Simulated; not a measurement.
**Run report: GeH₅ClO₂, molecular dynamics (part 1 of 4)**

GeH₅ClO₂, computed with RKS B3LYP/def2-SVP.

It belongs to a series of runs on one base structure; here: dynamics from the highest image of the converged band. Figures and captions count atoms from 1; the log counts them from 0 in places.

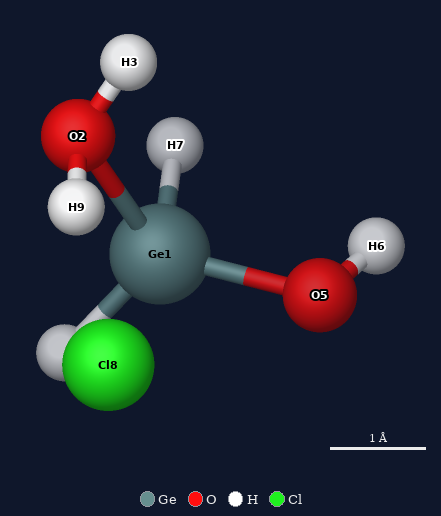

*The starting structure (ball-and-stick view, seen at a tilt; atoms are numbered from 1 in the order of the input). Sticks mark near contacts.*

## Input file
```yaml
crystal:
  periodic: [false, false, false]
  atoms:
    - { symbol: Ge, position_ang: [0.031979, 0.136056, -0.039214] }
    - { symbol: O, position_ang: [0.072219, 0.062371, 1.94247] }
    - { symbol: H, position_ang: [-0.797085, 0.01991, 2.374853] }
    - { symbol: H, position_ang: [1.437002, -0.027117, -0.60467] }
    - { symbol: O, position_ang: [-1.121867, 1.286781, -0.744283] }
    - { symbol: H, position_ang: [-1.910765, 0.810454, -1.043216] }
    - { symbol: H, position_ang: [-0.748232, -1.21377, -0.107738] }
    - { symbol: Cl, position_ang: [1.162286, 2.341176, 1.074082] }
    - { symbol: H, position_ang: [0.513965, 1.050739, 2.020415] }
basis:
  gaussian: { orbitals: def2-SVP }
hamiltonian:
  xc: b3lyp
md:
  timestep: 0.5
  n_steps: 200
  ensemble: nve
  temperature: 100.0
  initial_velocities: maxwell_boltzmann
  seed: 10603
```

Machine: 2 threads of Arm Neoverse V2, 24 GiB of memory available, shared host.

Command:
```bash
dft run input.yaml --threads 2 --pin off --max-ram 3072MiB --backend cpu --events-out ev --progress --plain --runs-dir out
```

## Log
```
Engine: dft, aarch64-unknown-linux-gnu
Functional definition: B3LYP
  parameter a0 = 0.2
  parameter ax = 0.72
  parameter ac = 0.81
  exchange = (1 - a0 - ax)*slater_x + ax*b88_x + a0*exact_x
  correlation = (1 - ac)*vwn_rpa_c + ac*lyp_c
1065 factors; integrals over basis functions are off by at most 2.8e-4 eV
mean field evaluation 1: about -73196.8277 eV, gradient 6.7e1 eV
mean field evaluation 2: about -73177.6140 eV, gradient 1.2e2 eV
mean field evaluation 4: about -73204.2595 eV, gradient 6.8e0 eV
mean field evaluation 8: about -73204.3502 eV, gradient 4.7e-1 eV
mean field evaluation 16: about -73204.3507 eV, gradient 4.0e-5 eV
mean field -73204.35074510 eV, -2690.2102701914 hartree, gradient 4.0e-5 eV, S^2 0.000000; 0 other end points of the search recorded, 0 dependent functions left out
the calculation of the forces begins
reference -73204.35097540 eV, -2690.2102786548 hartree; 35, 35 occupied and 68, 68 virtual orbitals, 1065 factors
md step     0: t =     0.00 fs  T =   100.0 K  F+E_penalty+E_count = -73204.35074510 eV  E_kin = 0.090482 eV  conserved = -73204.26026310 eV  (27 SCF iters)
these checks for a lower state are left out or cut short: starts, cluster_reference, orbital_swaps, neighbouring_geometries, increment
1065 factors; integrals over basis functions are off by at most 2.8e-4 eV
mean field -73204.34956772 eV, -2690.2102269236 hartree, gradient 6.0e-6 eV, S^2 0.000000; 0 other end points of the search recorded, 0 dependent functions left out
the calculation of the forces begins
reference -73204.34979800 eV, -2690.2102353859 hartree; 35, 35 occupied and 68, 68 virtual orbitals, 1065 factors
md step     1: t =     0.50 fs  T =    98.7 K  F+E_penalty+E_count = -73204.34956772 eV  E_kin = 0.089327 eV  conserved = -73204.26024031 eV  (31 SCF iters)
[... from here on the SCF iterations and repeated set-up lines of each step are left out, up to the last step ...]
md step     2: t =     1.00 fs  T =    95.3 K  F+E_penalty+E_count = -73204.34640668 eV  E_kin = 0.086223 eV  conserved = -73204.26018334 eV  (31 SCF iters)
md step     3: t =     1.50 fs  T =    90.7 K  F+E_penalty+E_count = -73204.34214179 eV  E_kin = 0.082026 eV  conserved = -73204.26011577 eV  (31 SCF iters)
md step     4: t =     2.00 fs  T =    85.9 K  F+E_penalty+E_count = -73204.33781418 eV  E_kin = 0.077747 eV  conserved = -73204.26006728 eV  (31 SCF iters)
md step     5: t =     2.50 fs  T =    81.9 K  F+E_penalty+E_count = -73204.33417181 eV  E_kin = 0.074115 eV  conserved = -73204.26005680 eV  (25 SCF iters)
md step     6: t =     3.00 fs  T =    78.8 K  F+E_penalty+E_count = -73204.33138091 eV  E_kin = 0.071299 eV  conserved = -73204.26008147 eV  (25 SCF iters)
md step     7: t =     3.50 fs  T =    76.2 K  F+E_penalty+E_count = -73204.32906691 eV  E_kin = 0.068947 eV  conserved = -73204.26011974 eV  (25 SCF iters)
md step     8: t =     4.00 fs  T =    73.5 K  F+E_penalty+E_count = -73204.32664076 eV  E_kin = 0.066495 eV  conserved = -73204.26014605 eV  (25 SCF iters)
md step     9: t =     4.50 fs  T =    70.2 K  F+E_penalty+E_count = -73204.32369371 eV  E_kin = 0.063549 eV  conserved = -73204.26014457 eV  (26 SCF iters)
md step    10: t =     5.00 fs  T =    66.4 K  F+E_penalty+E_count = -73204.32023924 eV  E_kin = 0.060122 eV  conserved = -73204.26011694 eV  (25 SCF iters)
md step    11: t =     5.50 fs  T =    62.6 K  F+E_penalty+E_count = -73204.31669724 eV  E_kin = 0.056620 eV  conserved = -73204.26007763 eV  (25 SCF iters)
md step    12: t =     6.00 fs  T =    59.3 K  F+E_penalty+E_count = -73204.31367340 eV  E_kin = 0.053628 eV  conserved = -73204.26004562 eV  (25 SCF iters)
md step    13: t =     6.50 fs  T =    57.1 K  F+E_penalty+E_count = -73204.31166352 eV  E_kin = 0.051628 eV  conserved = -73204.26003599 eV  (25 SCF iters)
md step    14: t =     7.00 fs  T =    56.1 K  F+E_penalty+E_count = -73204.31081654 eV  E_kin = 0.050763 eV  conserved = -73204.26005391 eV  (24 SCF iters)
md step    15: t =     7.50 fs  T =    56.1 K  F+E_penalty+E_count = -73204.31084976 eV  E_kin = 0.050756 eV  conserved = -73204.26009351 eV  (25 SCF iters)
md step    16: t =     8.00 fs  T =    56.4 K  F+E_penalty+E_count = -73204.31114654 eV  E_kin = 0.051008 eV  conserved = -73204.26013829 eV  (24 SCF iters)
md step    17: t =     8.50 fs  T =    56.2 K  F+E_penalty+E_count = -73204.31101322 eV  E_kin = 0.050846 eV  conserved = -73204.26016762 eV  (24 SCF iters)
md step    18: t =     9.00 fs  T =    55.1 K  F+E_penalty+E_count = -73204.31000270 eV  E_kin = 0.049838 eV  conserved = -73204.26016506 eV  (24 SCF iters)
md step    19: t =     9.50 fs  T =    53.1 K  F+E_penalty+E_count = -73204.30816847 eV  E_kin = 0.048041 eV  conserved = -73204.26012732 eV  (25 SCF iters)
md step    20: t =    10.00 fs  T =    50.9 K  F+E_penalty+E_count = -73204.30610686 eV  E_kin = 0.046038 eV  conserved = -73204.26006934 eV  (28 SCF iters)
md step    21: t =    10.50 fs  T =    49.4 K  F+E_penalty+E_count = -73204.30472047 eV  E_kin = 0.044702 eV  conserved = -73204.26001875 eV  (25 SCF iters)
md step    22: t =    11.00 fs  T =    49.5 K  F+E_penalty+E_count = -73204.30478916 eV  E_kin = 0.044787 eV  conserved = -73204.26000210 eV  (25 SCF iters)
md step    23: t =    11.50 fs  T =    51.4 K  F+E_penalty+E_count = -73204.30657116 eV  E_kin = 0.046544 eV  conserved = -73204.26002761 eV  (24 SCF iters)
md step    24: t =    12.00 fs  T =    54.8 K  F+E_penalty+E_count = -73204.30967526 eV  E_kin = 0.049594 eV  conserved = -73204.26008101 eV  (24 SCF iters)
md step    25: t =    12.50 fs  T =    58.7 K  F+E_penalty+E_count = -73204.31327609 eV  E_kin = 0.053141 eV  conserved = -73204.26013492 eV  (25 SCF iters)
md step    26: t =    13.00 fs  T =    62.3 K  F+E_penalty+E_count = -73204.31653186 eV  E_kin = 0.056366 eV  conserved = -73204.26016545 eV  (25 SCF iters)
md step    27: t =    13.50 fs  T =    65.0 K  F+E_penalty+E_count = -73204.31895497 eV  E_kin = 0.058791 eV  conserved = -73204.26016405 eV  (25 SCF iters)
md step    28: t =    14.00 fs  T =    66.8 K  F+E_penalty+E_count = -73204.32055096 eV  E_kin = 0.060412 eV  conserved = -73204.26013869 eV  (25 SCF iters)
md step    29: t =    14.50 fs  T =    68.1 K  F+E_penalty+E_count = -73204.32169932 eV  E_kin = 0.061591 eV  conserved = -73204.26010784 eV  (25 SCF iters)
md step    30: t =    15.00 fs  T =    69.4 K  F+E_penalty+E_count = -73204.32287411 eV  E_kin = 0.062784 eV  conserved = -73204.26008975 eV  (25 SCF iters)
md step    31: t =    15.50 fs  T =    71.0 K  F+E_penalty+E_count = -73204.32435434 eV  E_kin = 0.064258 eV  conserved = -73204.26009600 eV  (25 SCF iters)
md step    32: t =    16.00 fs  T =    72.8 K  F+E_penalty+E_count = -73204.32604206 eV  E_kin = 0.065915 eV  conserved = -73204.26012684 eV  (25 SCF iters)
md step    33: t =    16.50 fs  T =    74.4 K  F+E_penalty+E_count = -73204.32745751 eV  E_kin = 0.067286 eV  conserved = -73204.26017112 eV  (25 SCF iters)
md step    34: t =    17.00 fs  T =    74.8 K  F+E_penalty+E_count = -73204.32791534 eV  E_kin = 0.067706 eV  conserved = -73204.26020951 eV  (25 SCF iters)
md step    35: t =    17.50 fs  T =    73.6 K  F+E_penalty+E_count = -73204.32682621 eV  E_kin = 0.066604 eV  conserved = -73204.26022247 eV  (25 SCF iters)
md step    36: t =    18.00 fs  T =    70.5 K  F+E_penalty+E_count = -73204.32400595 eV  E_kin = 0.063808 eV  conserved = -73204.26019835 eV  (25 SCF iters)
md step    37: t =    18.50 fs  T =    66.0 K  F+E_penalty+E_count = -73204.31984825 eV  E_kin = 0.059706 eV  conserved = -73204.26014187 eV  (25 SCF iters)
md step    38: t =    19.00 fs  T =    61.0 K  F+E_penalty+E_count = -73204.31524019 eV  E_kin = 0.055165 eV  conserved = -73204.26007540 eV  (25 SCF iters)
md step    39: t =    19.50 fs  T =    56.6 K  F+E_penalty+E_count = -73204.31121428 eV  E_kin = 0.051185 eV  conserved = -73204.26002889 eV  (25 SCF iters)
md step    40: t =    20.00 fs  T =    53.6 K  F+E_penalty+E_count = -73204.30849239 eV  E_kin = 0.048470 eV  conserved = -73204.26002267 eV  (25 SCF iters)
md step    41: t =    20.50 fs  T =    52.1 K  F+E_penalty+E_count = -73204.30717487 eV  E_kin = 0.047119 eV  conserved = -73204.26005553 eV  (24 SCF iters)
md step    42: t =    21.00 fs  T =    51.6 K  F+E_penalty+E_count = -73204.30675806 eV  E_kin = 0.046652 eV  conserved = -73204.26010593 eV  (24 SCF iters)
md step    43: t =    21.50 fs  T =    51.2 K  F+E_penalty+E_count = -73204.30646150 eV  E_kin = 0.046316 eV  conserved = -73204.26014582 eV  (28 SCF iters)
md step    44: t =    22.00 fs  T =    50.3 K  F+E_penalty+E_count = -73204.30565817 eV  E_kin = 0.045502 eV  conserved = -73204.26015647 eV  (25 SCF iters)
md step    45: t =    22.50 fs  T =    48.7 K  F+E_penalty+E_count = -73204.30416824 eV  E_kin = 0.044032 eV  conserved = -73204.26013620 eV  (25 SCF iters)
md step    46: t =    23.00 fs  T =    46.6 K  F+E_penalty+E_count = -73204.30229277 eV  E_kin = 0.042195 eV  conserved = -73204.26009794 eV  (25 SCF iters)
md step    47: t =    23.50 fs  T =    44.8 K  F+E_penalty+E_count = -73204.30061777 eV  E_kin = 0.040557 eV  conserved = -73204.26006093 eV  (24 SCF iters)
md step    48: t =    24.00 fs  T =    43.8 K  F+E_penalty+E_count = -73204.29971436 eV  E_kin = 0.039672 eV  conserved = -73204.26004237 eV  (23 SCF iters)
md step    49: t =    24.50 fs  T =    44.0 K  F+E_penalty+E_count = -73204.29987120 eV  E_kin = 0.039821 eV  conserved = -73204.26005013 eV  (24 SCF iters)
md step    50: t =    25.00 fs  T =    45.2 K  F+E_penalty+E_count = -73204.30096437 eV  E_kin = 0.040883 eV  conserved = -73204.26008146 eV  (24 SCF iters)
md step    51: t =    25.50 fs  T =    46.8 K  F+E_penalty+E_count = -73204.30250433 eV  E_kin = 0.042381 eV  conserved = -73204.26012288 eV  (24 SCF iters)
md step    52: t =    26.00 fs  T =    48.3 K  F+E_penalty+E_count = -73204.30385004 eV  E_kin = 0.043695 eV  conserved = -73204.26015492 eV  (25 SCF iters)
md step    53: t =    26.50 fs  T =    49.0 K  F+E_penalty+E_count = -73204.30451383 eV  E_kin = 0.044354 eV  conserved = -73204.26016005 eV  (24 SCF iters)
md step    54: t =    27.00 fs  T =    49.0 K  F+E_penalty+E_count = -73204.30443101 eV  E_kin = 0.044299 eV  conserved = -73204.26013197 eV  (25 SCF iters)
md step    55: t =    27.50 fs  T =    48.6 K  F+E_penalty+E_count = -73204.30404952 eV  E_kin = 0.043968 eV  conserved = -73204.26008172 eV  (24 SCF iters)
md step    56: t =    28.00 fs  T =    48.8 K  F+E_penalty+E_count = -73204.30415264 eV  E_kin = 0.044118 eV  conserved = -73204.26003474 eV  (25 SCF iters)
md step    57: t =    28.50 fs  T =    50.2 K  F+E_penalty+E_count = -73204.30546510 eV  E_kin = 0.045447 eV  conserved = -73204.26001784 eV  (25 SCF iters)
md step    58: t =    29.00 fs  T =    53.3 K  F+E_penalty+E_count = -73204.30824449 eV  E_kin = 0.048202 eV  conserved = -73204.26004280 eV  (25 SCF iters)
md step    59: t =    29.50 fs  T =    57.5 K  F+E_penalty+E_count = -73204.31210310 eV  E_kin = 0.052005 eV  conserved = -73204.26009854 eV  (25 SCF iters)
md step    60: t =    30.00 fs  T =    61.9 K  F+E_penalty+E_count = -73204.31617582 eV  E_kin = 0.056018 eV  conserved = -73204.26015826 eV  (25 SCF iters)
md step    61: t =    30.50 fs  T =    65.6 K  F+E_penalty+E_count = -73204.31952938 eV  E_kin = 0.059334 eV  conserved = -73204.26019556 eV  (25 SCF iters)
md step    62: t =    31.00 fs  T =    67.8 K  F+E_penalty+E_count = -73204.32157070 eV  E_kin = 0.061373 eV  conserved = -73204.26019804 eV  (25 SCF iters)
md step    63: t =    31.50 fs  T =    68.6 K  F+E_penalty+E_count = -73204.32224515 eV  E_kin = 0.062074 eV  conserved = -73204.26017085 eV  (25 SCF iters)
md step    64: t =    32.00 fs  T =    68.3 K  F+E_penalty+E_count = -73204.32196438 eV  E_kin = 0.061833 eV  conserved = -73204.26013103 eV  (25 SCF iters)
md step    65: t =    32.50 fs  T =    67.7 K  F+E_penalty+E_count = -73204.32134460 eV  E_kin = 0.061246 eV  conserved = -73204.26009820 eV  (25 SCF iters)
md step    66: t =    33.00 fs  T =    67.2 K  F+E_penalty+E_count = -73204.32089855 eV  E_kin = 0.060812 eV  conserved = -73204.26008644 eV  (28 SCF iters)
md step    67: t =    33.50 fs  T =    67.1 K  F+E_penalty+E_count = -73204.32081153 eV  E_kin = 0.060712 eV  conserved = -73204.26009982 eV  (24 SCF iters)
md step    68: t =    34.00 fs  T =    67.1 K  F+E_penalty+E_count = -73204.32087956 eV  E_kin = 0.060749 eV  conserved = -73204.26013049 eV  (24 SCF iters)
md step    69: t =    34.50 fs  T =    66.8 K  F+E_penalty+E_count = -73204.32063084 eV  E_kin = 0.060469 eV  conserved = -73204.26016198 eV  (24 SCF iters)
md step    70: t =    35.00 fs  T =    65.7 K  F+E_penalty+E_count = -73204.31958543 eV  E_kin = 0.059410 eV  conserved = -73204.26017515 eV  (24 SCF iters)
md step    71: t =    35.50 fs  T =    63.4 K  F+E_penalty+E_count = -73204.31755312 eV  E_kin = 0.057396 eV  conserved = -73204.26015716 eV  (24 SCF iters)
md step    72: t =    36.00 fs  T =    60.5 K  F+E_penalty+E_count = -73204.31482755 eV  E_kin = 0.054718 eV  conserved = -73204.26010993 eV  (24 SCF iters)
md step    73: t =    36.50 fs  T =    57.6 K  F+E_penalty+E_count = -73204.31214932 eV  E_kin = 0.052097 eV  conserved = -73204.26005250 eV  (24 SCF iters)
md step    74: t =    37.00 fs  T =    55.7 K  F+E_penalty+E_count = -73204.31040823 eV  E_kin = 0.050395 eV  conserved = -73204.26001290 eV  (24 SCF iters)
md step    75: t =    37.50 fs  T =    55.5 K  F+E_penalty+E_count = -73204.31021214 eV  E_kin = 0.050199 eV  conserved = -73204.26001284 eV  (25 SCF iters)
md step    76: t =    38.00 fs  T =    56.9 K  F+E_penalty+E_count = -73204.31156226 eV  E_kin = 0.051510 eV  conserved = -73204.26005269 eV  (25 SCF iters)
md step    77: t =    38.50 fs  T =    59.4 K  F+E_penalty+E_count = -73204.31384326 eV  E_kin = 0.053731 eV  conserved = -73204.26011187 eV  (25 SCF iters)
md step    78: t =    39.00 fs  T =    61.9 K  F+E_penalty+E_count = -73204.31613705 eV  E_kin = 0.055976 eV  conserved = -73204.26016098 eV  (25 SCF iters)
md step    79: t =    39.50 fs  T =    63.5 K  F+E_penalty+E_count = -73204.31767312 eV  E_kin = 0.057494 eV  conserved = -73204.26017894 eV  (25 SCF iters)
md step    80: t =    40.00 fs  T =    64.1 K  F+E_penalty+E_count = -73204.31816122 eV  E_kin = 0.058000 eV  conserved = -73204.26016118 eV  (24 SCF iters)
md step    81: t =    40.50 fs  T =    63.8 K  F+E_penalty+E_count = -73204.31786145 eV  E_kin = 0.057741 eV  conserved = -73204.26012075 eV  (25 SCF iters)
md step    82: t =    41.00 fs  T =    63.3 K  F+E_penalty+E_count = -73204.31739475 eV  E_kin = 0.057317 eV  conserved = -73204.26007793 eV  (25 SCF iters)
md step    83: t =    41.50 fs  T =    63.4 K  F+E_penalty+E_count = -73204.31742476 eV  E_kin = 0.057373 eV  conserved = -73204.26005213 eV  (25 SCF iters)
md step    84: t =    42.00 fs  T =    64.4 K  F+E_penalty+E_count = -73204.31835436 eV  E_kin = 0.058300 eV  conserved = -73204.26005429 eV  (25 SCF iters)
md step    85: t =    42.50 fs  T =    66.4 K  F+E_penalty+E_count = -73204.32015453 eV  E_kin = 0.060071 eV  conserved = -73204.26008329 eV  (25 SCF iters)
md step    86: t =    43.00 fs  T =    68.8 K  F+E_penalty+E_count = -73204.32238192 eV  E_kin = 0.062256 eV  conserved = -73204.26012628 eV  (25 SCF iters)
md step    87: t =    43.50 fs  T =    71.0 K  F+E_penalty+E_count = -73204.32437945 eV  E_kin = 0.064216 eV  conserved = -73204.26016379 eV  (25 SCF iters)
md step    88: t =    44.00 fs  T =    72.3 K  F+E_penalty+E_count = -73204.32558632 eV  E_kin = 0.065410 eV  conserved = -73204.26017628 eV  (31 SCF iters)
md step    89: t =    44.50 fs  T =    72.6 K  F+E_penalty+E_count = -73204.32583544 eV  E_kin = 0.065681 eV  conserved = -73204.26015476 eV  (28 SCF iters)
md step    90: t =    45.00 fs  T =    72.3 K  F+E_penalty+E_count = -73204.32548517 eV  E_kin = 0.065378 eV  conserved = -73204.26010740 eV  (25 SCF iters)
md step    91: t =    45.50 fs  T =    72.1 K  F+E_penalty+E_count = -73204.32528469 eV  E_kin = 0.065227 eV  conserved = -73204.26005810 eV  (25 SCF iters)
md step    92: t =    46.00 fs  T =    72.9 K  F+E_penalty+E_count = -73204.32600206 eV  E_kin = 0.065967 eV  conserved = -73204.26003457 eV  (25 SCF iters)
md step    93: t =    46.50 fs  T =    75.1 K  F+E_penalty+E_count = -73204.32800022 eV  E_kin = 0.067948 eV  conserved = -73204.26005175 eV  (25 SCF iters)
md step    94: t =    47.00 fs  T =    78.4 K  F+E_penalty+E_count = -73204.33101010 eV  E_kin = 0.070907 eV  conserved = -73204.26010271 eV  (25 SCF iters)
md step    95: t =    47.50 fs  T =    81.9 K  F+E_penalty+E_count = -73204.33424042 eV  E_kin = 0.074078 eV  conserved = -73204.26016240 eV  (25 SCF iters)
md step    96: t =    48.00 fs  T =    84.6 K  F+E_penalty+E_count = -73204.33675667 eV  E_kin = 0.076553 eV  conserved = -73204.26020403 eV  (25 SCF iters)
md step    97: t =    48.50 fs  T =    85.9 K  F+E_penalty+E_count = -73204.33789874 eV  E_kin = 0.077687 eV  conserved = -73204.26021216 eV  (24 SCF iters)
md step    98: t =    49.00 fs  T =    85.5 K  F+E_penalty+E_count = -73204.33752474 eV  E_kin = 0.077336 eV  conserved = -73204.26018848 eV  (24 SCF iters)
md step    99: t =    49.50 fs  T =    83.8 K  F+E_penalty+E_count = -73204.33599449 eV  E_kin = 0.075848 eV  conserved = -73204.26014684 eV  (24 SCF iters)
md step   100: t =    50.00 fs  T =    81.6 K  F+E_penalty+E_count = -73204.33395360 eV  E_kin = 0.073847 eV  conserved = -73204.26010628 eV  (25 SCF iters)
md step   101: t =    50.50 fs  T =    79.5 K  F+E_penalty+E_count = -73204.33204050 eV  E_kin = 0.071959 eV  conserved = -73204.26008169 eV  (25 SCF iters)
md step   102: t =    51.00 fs  T =    78.0 K  F+E_penalty+E_count = -73204.33064692 eV  E_kin = 0.070567 eV  conserved = -73204.26007981 eV  (24 SCF iters)
md step   103: t =    51.50 fs  T =    77.0 K  F+E_penalty+E_count = -73204.32981070 eV  E_kin = 0.069714 eV  conserved = -73204.26009702 eV  (24 SCF iters)
md step   104: t =    52.00 fs  T =    76.4 K  F+E_penalty+E_count = -73204.32927307 eV  E_kin = 0.069152 eV  conserved = -73204.26012080 eV  (24 SCF iters)
md step   105: t =    52.50 fs  T =    75.8 K  F+E_penalty+E_count = -73204.32867547 eV  E_kin = 0.068541 eV  conserved = -73204.26013489 eV  (25 SCF iters)
md step   106: t =    53.00 fs  T =    74.8 K  F+E_penalty+E_count = -73204.32781417 eV  E_kin = 0.067687 eV  conserved = -73204.26012673 eV  (25 SCF iters)
```

Run time: the B3LYP/def2-SVP dynamics run behind this (9 atoms in its input) took 8.4 min (wall time) on 2 threads of Arm Neoverse V2. The machine was shared, and the program was a development build.
